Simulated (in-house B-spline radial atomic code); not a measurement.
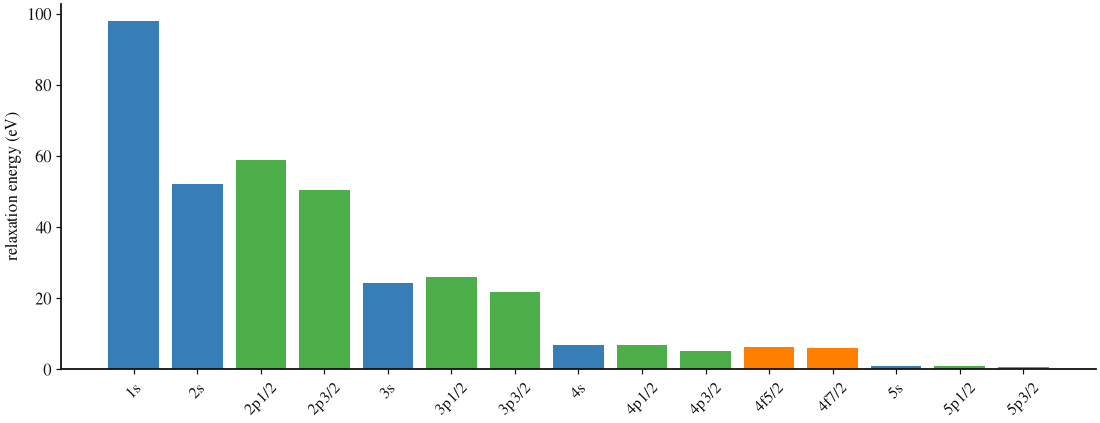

System: the Md³²⁺ ion, configuration [Xe] 4f14 5d1 (open shells shared over both j by 2j + 1). Theory: Dirac-Hartree-Fock, average of configuration, Fermi nucleus, basis-set limit (computed with an in-house B-spline radial code). One electron is taken from each of the shells shown in turn, and the ion is relaxed; bars are coloured by l. The plot shows the relaxation energy, Koopmans' value −ε less the difference of self-consistent energies.

Read the relaxation energies.

Among the shells shown the largest bar is that of 1s. 1s: −ε = 147.7 keV, relaxed 147.6 keV, relaxation 98.0 eV; 2s: −ε = 29.60 keV, relaxed 29.55 keV, relaxation 52.2 eV; 2p1/2: −ε = 28.65 keV, relaxed 28.59 keV, relaxation 58.8 eV; 2p3/2: −ε = 22.49 keV, relaxed 22.44 keV, relaxation 50.6 eV; 3s: −ε = 8491 eV, relaxed 8466 eV, relaxation 24.3 eV; 3p1/2: −ε = 8056 eV, relaxed 8030 eV, relaxation 26.1 eV; 3p3/2: −ε = 6585 eV, relaxed 6563 eV, relaxation 21.9 eV; 4s: −ε = 2999 eV, relaxed 2992 eV, relaxation 6.74 eV.

Timing: 16 timed runs behind this took 0.99 to 1.6 s of wall time each (median 1.5 s), on one thread (processor not recorded).
